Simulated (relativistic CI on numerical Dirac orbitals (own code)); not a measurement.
Run report: Cr⁴⁺, relativistic CI calculation

System: Cr⁴⁺.
Method: Dirac-Coulomb-Breit CI, KLI orbitals optimised for each configuration, model QED (radiative potential, 1s self-energy scaled to tabulated hydrogen-like ionisation energies), valence Slater integrals scaled by 0.8, multiplet model of core-to-valence dipole absorption (relativistic CI on numerical Dirac orbitals, in-house).

## Summary

| quantity | value |
| --- | --- |
| outcome | converged |
| hardware | 1 CPU thread, shared host |
| CPU time | 0.72 s |

## Remarks

To bear in mind: free-ion energies, so absolute edge positions are off by a few eV from solids.

## Input file
```
atom Cr  Z=24  charge=4  electrons=20
nucleus A=52  rms_radius_fm=3.6452
hamiltonian dirac-coulomb  breit=on  qed=on  c_scale=1
orbitals kli  potential=per-configuration
slater_scale 0.8
correlation none
mixing on
configurations
  [Ar] 3d2
  [He] 2s2 2p5 3s2 3p6 3d3
end
absorption L2,3 T=300 lorentz=0.6 gauss=0.3
crystal_field free
```

The program writes its results to a structured record and prints no log; tables and figures of this report are taken from that record.

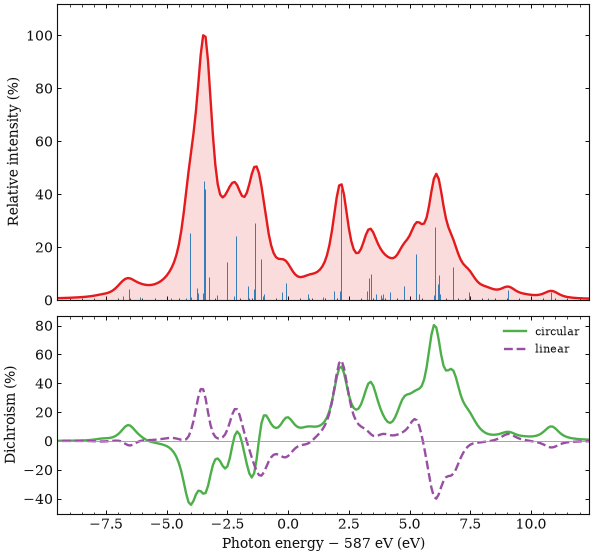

L₂,₃ X-ray absorption of Cr⁴⁺, [Ar] 3d², in no crystal field (free ion). Sticks are the strongest transitions, on a scale of their own. Multiplet model: relativistic Dirac–Coulomb–Breit theory, one configuration a step, Slater integrals scaled by 0.8, 300 K, Voigt broadening (Lorentzian 0.6 eV, Gaussian 0.3 eV full widths), computed with a radial Dirac CI code. Dichroism is for the ground state at zero temperature, magnetised by an exchange field of 10 meV on Sz (linear: z less the mean of x and y). The main maxima lie at 580.4 eV (8), 583.5 eV (100), 584.8 eV (45), 585.7 eV (50), 589.2 eV (44), 590.4 eV (27), 592.3 eV (29) and 593.1 eV (48), heights in % of the largest; the centroid is at 587.4 eV. The ground state has S = 1.00. The circular dichroism (Δm = −1 less Δm = +1) is largest at 593.0 eV, 80 % of the isotropic maximum. The magnetised ground state has ⟨Lz⟩ = 2.75 and ⟨Sz⟩ = −0.75.

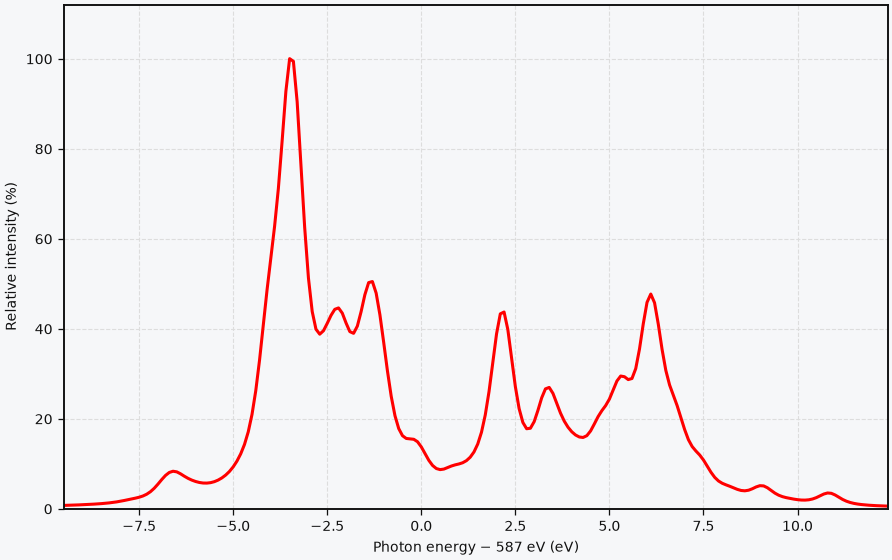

 The ground state has S = 1.00.
